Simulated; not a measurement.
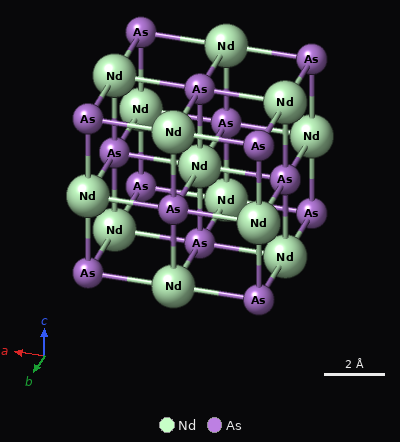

Fig. 1: The structure (ball-and-stick view of the cell 4 times as large as that of the calculation, set on its symmetry axes, seen at an oblique angle). Near neighbours in the crystal (not all of them lie inside the picture): Nd has 6 As at 2.98 Å; As has 6 Nd at 2.98 Å.

**NdAs: density-of-states calculation**

System: NdAs (Fm-3m, 2 atoms in the cell).
Method: DFT PBE, scalar-relativistic, plane waves, PAW, no spin polarisation.

It belongs to a series of runs on one base structure; here: no spin, no U: the state that is screened.

Input file:
```yaml
crystal:
  lattice:
    - [0.0, 2.9790015122, 2.9790015122]
    - [2.9790015122, 0.0, 2.9790015122]
    - [2.9790015122, 2.9790015122, 0.0]
  atoms:
    - { symbol: Nd, position: [0.5, 0.5, 0.5] }
    - { symbol: As, position: [0.0, 0.0, 0.0] }
basis:
  ecutwfc: 420
  ecutrho_ratio: 4
kpoints:
  mp_grid: { grid: [4, 4, 4] }
hamiltonian:
  xc: pbe
scf:
  occupations: { method: gaussian, width: 0.05 }
  n_extra_bands: 19
output:
  forces: true
  stress: true
  eigenvalues: true
  populations: true
  hubbard: { sites: [{ species: Nd, l: f }] }
  dos: { projected: true, de: 0.02 }
  write_density: true
  write_potential: true
  elf: true
  volumetric_format: npy
```

Command:
```bash
dft run input.yaml --threads 4 --pin off --max-ram 6144MiB --backend cpu --events-out ev --progress --plain --runs-dir out
```

Log:
```
Nd: projections on atomic orbitals take those of the free atom [Kr 4d10] 4f4 5s2 5p6 5d0 6s2, of charge +0.00 (hamiltonian.pseudopotentials.projection_atoms); the dataset's partial waves leave at most 1.1e-3 of an orbital's norm unspanned inside its sphere
scf.n_extra_bands = 19 over 15 filled bands (N_el = 29.0): the run solves 34 bands
Engine: dft, aarch64-unknown-linux-gnu
Pseudopotentials: kind: paw
Pseudopotential: Nd, paw, valence charge 14, recommended cutoff 420 eV (normal), Nd.paw
Pseudopotential: As, paw, valence charge 15, recommended cutoff 420 eV (normal), As.paw
Functional definition: PBE
  parameter kappa = 0.804
  parameter beta = 0.06672455060314922
  exchange = pbe_x(kappa = kappa, mu = beta*pi^2/3)
  correlation = pbe_c(beta = beta)
Crystal: 2 atoms, lattice volume = 52.874 Å³
Basis set: ecut = 420 eV, 1037 PW (Γ), exchange–correlation on 60×60×60 points (8 copies of the dense FFT grid, shifted against one another)
Bands: 34, of which v1, the nominal top of the filled ones, is band 15 counted from 1 (14 counted from 0)
Symmetry: 48 space group operations
Space group: Fm-3m (ITA 225), of the structure as read, at distance tolerance 3.8e-5 Å
k-points: 8 of 64
Non-local potential: Nd, projectors of the file, l = 0: 3, l = 1: 2, l = 2: 2, l = 3: 3
Non-local potential: As, projectors of the file, l = 0: 2, l = 1: 2, l = 2: 3, l = 3: 1
PAW form: soft (Blöchl's): semilocal exchange-correlation on the pseudo side does not see the compensation charge
PAW one-centre angular grid: Nd, 590 points (default); XC on 64 Gauss nodes
PAW one-centre angular grid: As, 590 points (default); XC on 64 Gauss nodes
Initial density: superposition of atomic densities (neutral atoms: chi_scale 0, normalization atom), corrected by the library's trained network
Initial wavefunctions: pseudopotential atomic-orbital guess
Functional: x = pbe(κ = 0.804, μ = 0.2195149727645171), c = pbe(β = 0.06672455060314922)
SCF iter   1: F=—  HF=-12188.056057 eV  |F-HF|=—  |Δ(HF+E_count)|=         —  Δρ=1.43e-2  dr2=1.02e-1  ethr=1.77e-3  ⟨swp⟩=5.8  Hψ=1221  notcnv=0  defer=15
preconditioner: auto → Kerker (q_TF=auto, 2.468 Å⁻¹)  [metal: Δε(μ)=0.022 eV  Ē_g=15.409 eV  σ=0.050 eV  W_gap=0.24  n_scr=14 (ndim 8)  ℏωp=21.1 eV  f_vac=0.000  D(μ)=37.78/eV (n_scr^D=1362)]
SCF iter   2: F=—  HF=-12188.048257 eV  |F-HF|=—  |Δ(HF+E_count)|=   7.80e-3  Δρ=8.47e-3  dr2=3.21e-2  ethr=3.53e-4  ⟨swp⟩=2.0  Hψ=378  notcnv=0  defer=61
SCF iter   3: F=—  HF=-12188.051025 eV  |F-HF|=—  |Δ(HF+E_count)|=   2.77e-3  Δρ=4.39e-3  dr2=2.55e-3  ethr=1.11e-4  ⟨swp⟩=2.0  Hψ=235  notcnv=0  defer=66
SCF iter   4: F=—  HF=-12188.056674 eV  |F-HF|=—  |Δ(HF+E_count)|=   5.65e-3  Δρ=5.04e-3  dr2=2.12e-3  ethr=8.80e-6  ⟨swp⟩=1.0  Hψ=203  notcnv=0  defer=66
SCF iter   5: F=—  HF=-12188.059624 eV  |F-HF|=—  |Δ(HF+E_count)|=   2.95e-3  Δρ=4.09e-3  dr2=1.18e-3  ethr=7.30e-6  ⟨swp⟩=2.0  Hψ=237  notcnv=0  defer=66
SCF iter   6: F=—  HF=-12188.061422 eV  |F-HF|=—  |Δ(HF+E_count)|=   1.80e-3  Δρ=4.38e-3  dr2=1.70e-3  ethr=4.06e-6  ⟨swp⟩=1.0  Hψ=203  notcnv=0  defer=66
SCF iter   7: F=—  HF=-12188.067099 eV  |F-HF|=—  |Δ(HF+E_count)|=   5.68e-3  Δρ=6.26e-3  dr2=3.17e-3  ethr=4.06e-6  ⟨swp⟩=2.8  Hψ=343  notcnv=0  defer=66
SCF iter   8: F=—  HF=-12188.084501 eV  |F-HF|=—  |Δ(HF+E_count)|=   1.74e-2  Δρ=1.39e-2  dr2=1.93e-2  ethr=4.06e-6  ⟨swp⟩=2.0  Hψ=377  notcnv=0  defer=66  recentre
SCF iter   9: F=—  HF=-12188.074454 eV  |F-HF|=—  |Δ(HF+E_count)|=   1.00e-2  Δρ=2.89e-3  dr2=1.67e-3  ethr=4.06e-6  ⟨swp⟩=2.0  Hψ=373  notcnv=0  defer=66
SCF iter  10: F=—  HF=-12188.064693 eV  |F-HF|=—  |Δ(HF+E_count)|=   9.76e-3  Δρ=3.69e-3  dr2=1.05e-3  ethr=4.06e-6  ⟨swp⟩=2.0  Hψ=410  notcnv=0  defer=66
SCF iter  11: F=—  HF=-12188.061205 eV  |F-HF|=—  |Δ(HF+E_count)|=   3.49e-3  Δρ=8.70e-3  dr2=7.05e-3  ethr=3.62e-6  ⟨swp⟩=2.0  Hψ=258  notcnv=0  defer=66  recentre
SCF iter  12: F=—  HF=-12188.077628 eV  |F-HF|=—  |Δ(HF+E_count)|=   1.64e-2  Δρ=1.26e-2  dr2=1.74e-2  ethr=3.62e-6  ⟨swp⟩=2.0  Hψ=384  notcnv=0  defer=66
SCF iter  13: F=—  HF=-12188.078341 eV  |F-HF|=—  |Δ(HF+E_count)|=   7.13e-4  Δρ=9.41e-3  dr2=9.88e-3  ethr=3.62e-6  ⟨swp⟩=2.2  Hψ=347  notcnv=0  defer=68
SCF iter  14: F=—  HF=-12188.074488 eV  |F-HF|=—  |Δ(HF+E_count)|=   3.85e-3  Δρ=1.06e-3  dr2=1.03e-4  ethr=3.62e-6  ⟨swp⟩=2.8  Hψ=331  notcnv=0  defer=68
SCF iter  15: F=—  HF=-12188.074516 eV  |F-HF|=—  |Δ(HF+E_count)|=   2.83e-5  Δρ=4.25e-4  dr2=1.81e-5  ethr=3.54e-7  ⟨swp⟩=2.0  Hψ=320  notcnv=0  defer=68
SCF iter  16: F=—  HF=-12188.074511 eV  |F-HF|=—  |Δ(HF+E_count)|=   4.94e-6  Δρ=2.88e-4  dr2=8.25e-6  ethr=6.24e-8  ⟨swp⟩=2.0  Hψ=243  notcnv=0  defer=68
SCF iter  17: F=—  HF=-12188.074507 eV  |F-HF|=—  |Δ(HF+E_count)|=   3.93e-6  Δρ=4.00e-5  dr2=1.85e-7  ethr=2.84e-8  ⟨swp⟩=1.0  Hψ=203  notcnv=0  defer=68
SCF iter  18: F=—  HF=-12188.074507 eV  |F-HF|=—  |Δ(HF+E_count)|=   5.27e-8  Δρ=1.44e-5  dr2=2.17e-8  ethr=3.45e-10  ⟨swp⟩=12.9  Hψ=1710  notcnv=0
SCF iter  19: F=-12188.074507 eV  HF=-12188.074507 eV  |F-HF|=4.87e-9  |Δ(HF+E_count)|=   6.07e-9  Δρ=5.77e-6  dr2=3.24e-9  ethr=7.47e-11  ⟨swp⟩=6.9  Hψ=954  notcnv=0
SCF 1 converged in 19 iterations: F = -12188.074507 eV  dr2 = 3.24e-9
  greatest PAW one-centre occupation: 0.999 electrons in one spin orbital (limit 2), on the As atom at site 1 (counted from 0), in its partial waves of l = 2
```

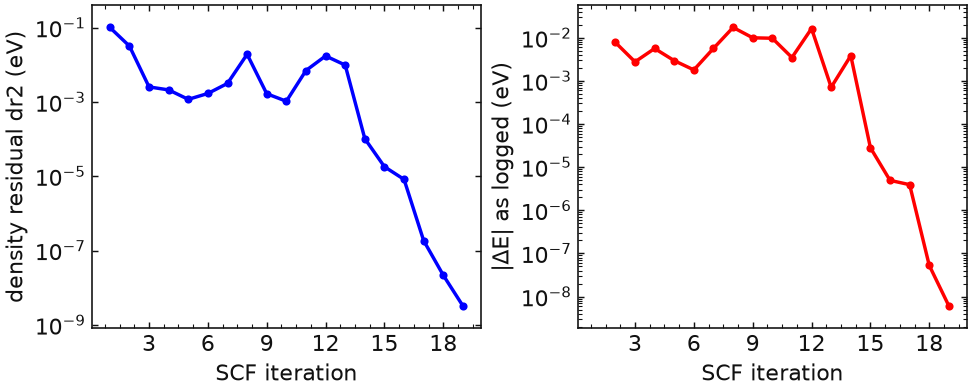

Fig. 2: Convergence of the self-consistent field: density residual dr2 and size of the energy change against the SCF iteration. The residual falls unevenly and jumps up by a factor of two or more 3 times on the way down.

```
SCF converged after 19 iterations
Free energy (F): -12188.074507 eV
Harris-Foulkes:  -12188.074507 eV  (|F-HF|=4.87e-9)
Internal energy: -12188.038302 eV  (E = F + TS)
E sigma→0 (E₀):  -12188.056405 eV
Entropy (-TS):   -0.036205 eV (-18.103 meV/atom)
Fermi energy:    11.524673 eV
--- Per-component energies (eV) ---
  E_band       = -225.364944
  E_kinetic    = 468.494206
  E_local      = -2451.118136  (includes V_loc(G=0)·N_el)
  E_nonlocal   = -630.939976
  E_hartree    = 1250.699130
  E_xc         = -306.979958
  E_vxc        = -325.863937  (∫ρ·V_xc dr)
  E_paw        = -7632.568508  (= ΣΔE_a)
  E_vpaw       = 212.664968  (= ΣTr[D̂ρ^β])
  E_aug_tail   = 0.000008  (compensation charges beyond the density's cutoff)
  E_ewald      = -2885.625067
  E_smearing   = -0.036205  (= −TS)
  E_closure    = -0.000000  (closes the sum)
  Σ components = -12188.074507   (vs F -12188.074507, Δ=0.00e0)
--- Forces (eV/Å), atoms counted from 1 ---
  atom   1  Nd     0.00000000    -0.00000000    -0.00000000
  atom   2  As    -0.00000000    -0.00000000    -0.00000000
  max |Σ_I F_I| component: 6.86e-29 eV/Å
--- Stress (GPa, compression-positive) ---
       -1.922712      -0.000000      -0.000000
       -0.000000      -1.922712      -0.000000
       -0.000000       0.000000      -1.922712
  P = ⅓ Tr σ = -1.9227 GPa (-19.227 kbar)
--- Band table (eV; the first three rows and the last of 8) ---
  k-point 0: bands = ["-25.3869", "-23.0154", "-23.0154", "-23.0022", "-23.0022", "-23.0022", "-6.4955", "-6.4955", "-6.4955", "0.9310", "10.6671", "10.6671", "10.6671", "11.3750", "11.7755", "11.7755", "11.7755", "13.0443", "13.0443", "13.0443", "13.0460", "13.0460", "13.0460", "13.9214", "13.9214", "15.1739", "19.4221", "26.1825", "26.1825", "26.1825", "27.7608", "27.7608", "27.7608", "30.5584"]
  k-point 1: bands = ["-25.3738", "-23.0156", "-23.0156", "-23.0021", "-23.0019", "-23.0019", "-6.7444", "-6.5087", "-6.5087", "1.5961", "9.1227", "10.0604", "10.0604", "11.3726", "11.6679", "11.6679", "11.6994", "11.7643", "11.7643", "11.7787", "14.0550", "14.1387", "14.1387", "16.9316", "16.9316", "17.7380", "20.9941", "22.9600", "22.9600", "23.1371", "27.0576", "27.0576", "29.6320", "31.7036"]
  k-point 2: bands = ["-25.3607", "-23.0159", "-23.0159", "-23.0020", "-23.0017", "-23.0017", "-6.9707", "-6.5219", "-6.5219", "2.3606", "7.6981", "9.4708", "9.4708", "11.4109", "11.5393", "11.5393", "11.5877", "11.6389", "11.6389", "11.7819", "15.6605", "15.6605", "15.9815", "16.0287", "19.7254", "19.7254", "20.1530", "20.1530", "23.2599", "24.7806", "24.7806", "26.4683", "26.5784", "30.6841"]
  k-point 7: bands = ["-25.3560", "-23.0155", "-23.0105", "-23.0019", "-23.0019", "-23.0012", "-6.7365", "-6.7365", "-6.6614", "1.8305", "9.3005", "9.7888", "9.7888", "11.4854", "11.4854", "11.5490", "11.5755", "11.6398", "11.6398", "11.8589", "14.6349", "14.6349", "16.1663", "16.6314", "16.6967", "21.5972", "21.6451", "21.6672", "21.6672", "24.8155", "25.2052", "25.2052", "29.4441", "29.7250"]
--- Löwdin populations: 2 sites ---
  site symbol       q [e]
     0     Nd     13.9763
     1     As     14.9939
  spilling = 0.001026 (of n_electrons = 29.000000)
--- Occupation matrices: 1 shell (Löwdin-built; ε = 2.00e-2, provisional) ---
  Nd0 f_4F: site group Oh (m-3m)
  Nd0 f_4F -      Tr n = 1.7166  λ = 0.051 0.051 0.051 0.352 0.352 0.352 0.506  [3× z(x2-y2) 0.33 (T2u 1.00) T2u(1.00) | 3× z3 0.33 (T1u 1.00) T1u(1.00) | xyz 1.00 (A2u 1.00) A2u(1.00)]
  Tr n, λ and their labels are of the run-group-symmetrised matrices; stabiliser: 96 of 96 elements of G0×{1,Θ} (closed), max defect 1.7e-15 at τ = 4.2e-3
```

File populations.tsv:
```
# site	symbol	l	j	q
# orbitals = lowdin
# n_electrons = 29.000000
# spilling = 0.001026
# projection_atom_Nd: [Kr 4d10] 4f4 5s2 5p6 5d0 6s2
0	Nd	0_5S	-	1.931813
0	Nd	0_6S	-	0.404282
0	Nd	1_5P	-	5.975021
0	Nd	2_5D	-	2.232057
0	Nd	3_4F	-	3.433145
1	As	0_4S	-	1.480075
1	As	1_4P	-	3.517135
1	As	2_3D	-	9.996717
```

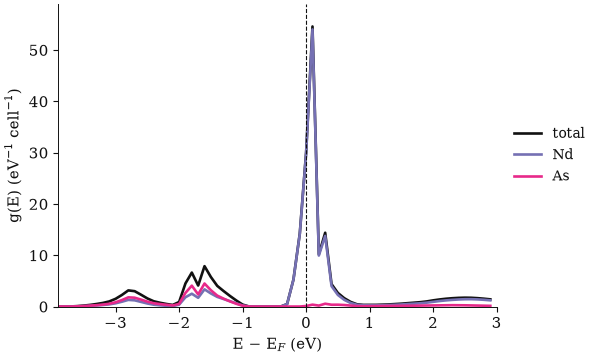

Fig. 3: Density of states (projected on Löwdin-orthogonalised atomic shells), with energies from the Fermi level. There are states at the Fermi level: a metal at this level of theory.

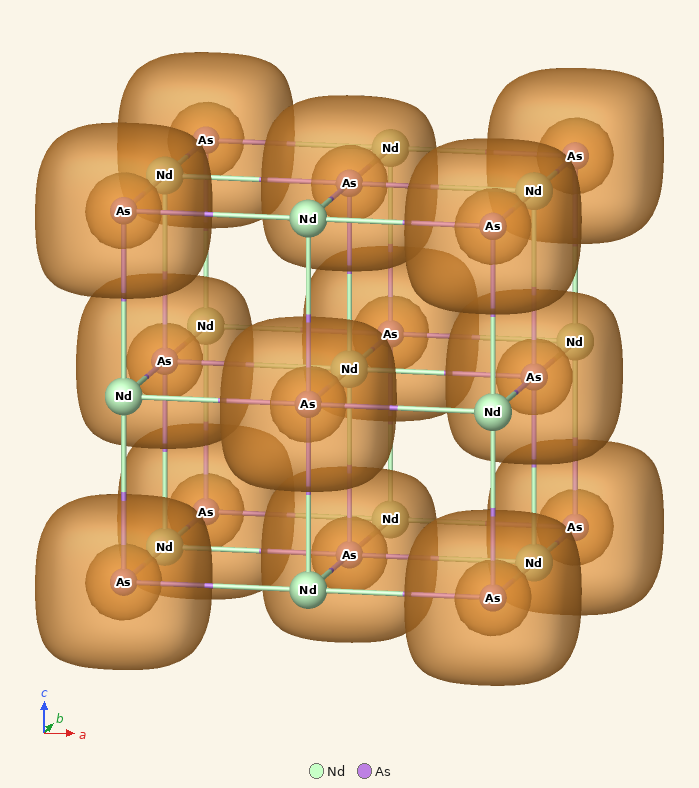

Fig. 4: Isosurface of the ELF at 0.5 (orange), seen slightly off an axis. Only the valence region is drawn (cores and ρ < 0.01 e/Å³ removed). Sticks mark near contacts. The outline is the cell set on symmetry axes. Along the contacts the grid gives the following. Nd–As (2.98 Å): the ELF peaks at about 0.70 in the valence shell of As, 1.0 Å from its nucleus, and drops to about 0.20 between the two atoms; no shared pair; the contact is polar. Core electrons are frozen (PAW), so the fields are smoothed inside the atomic spheres.

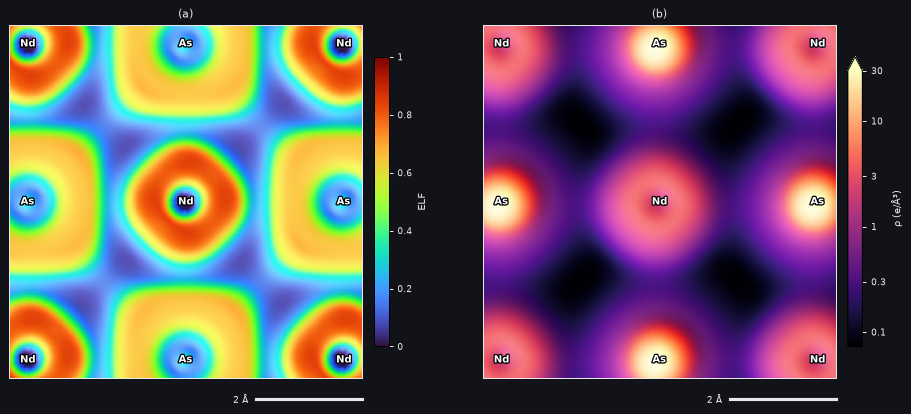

Fig. 5: (a) ELF; (b) valence charge density (pseudo) on the (001) plane of the conventional cell. Nd–As (2.98 Å): ρ at the midpoint is about 0.25 e/Å³; the ELF peaks at about 0.70 in the valence shell of As, 1.0 Å from its nucleus, and drops to about 0.20 between the two atoms (a polar contact without a shared pair, in a metal). Away from the nuclei the density in this plane falls to 0.07 e/Å³ at its lowest. The strong features right at Nd lie inside the PAW spheres (semicore, d or f shells) and say nothing about bonding.

Results in brief:

```csv
quantity,value
outcome,converged
space group (tolerance 0.01 Å),Fm-3m (225)
electrons treated,29
free energy,−12188.0745 eV
Fermi energy,11.525 eV
gap on the k-point mesh,none (metallic)
pressure,−1.92 GPa
largest force (length of the vector),under 0.001 eV/Å
hardware,"4 threads of Arm Neoverse V1, 24 GiB of memory available, shared host"
wall time,0.85 s (CPU time 2.4 s)
peak memory,0.34 GiB
```

Notes:

The f shell of Nd is treated without spin polarisation, U or localised f states, so volume, moduli and energies can differ much from those of the real material.
